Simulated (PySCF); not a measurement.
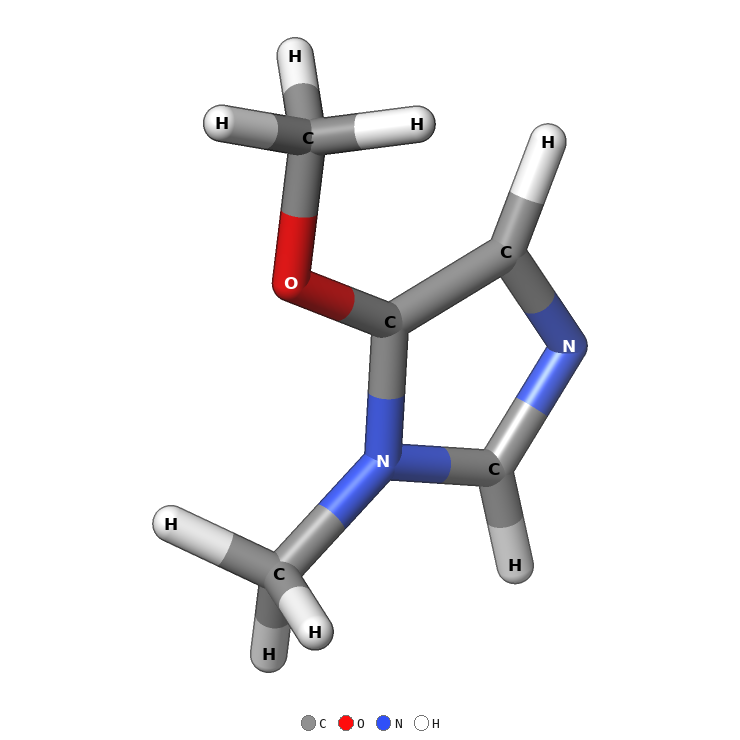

The computed structure is the end point of a GFN2-xTB optimisation. No frequency run is at hand to confirm it as a minimum. Method: PBE0/def2-SVPD, gas phase (PySCF 2.14.0). Excitations: vertical, linear response.

Predict the main results.

The species is C₅H₈N₂O (`COc1cncn1C`).
- dipole moment: 3.49 D
- HOMO energy (Kohn–Sham orbital): −5.99 eV
- LUMO energy (Kohn–Sham orbital): 0.55 eV
- HOMO–LUMO gap: 6.55 eV
- mean static polarisability: 75.9 bohr³
- lowest vertical singlet excitation: 5.49 eV
- its oscillator strength: 0.003
- brightest of the 6 lowest singlets: 6.08 eV
- its oscillator strength: 0.18

Timing: the TDDFT PBE0/def2-SVPD run behind this (16 atoms in its input) took 39 s of wall time on one thread of Arm Neoverse V1, with a peak memory of 0.88 GiB. The host was shared with other jobs.
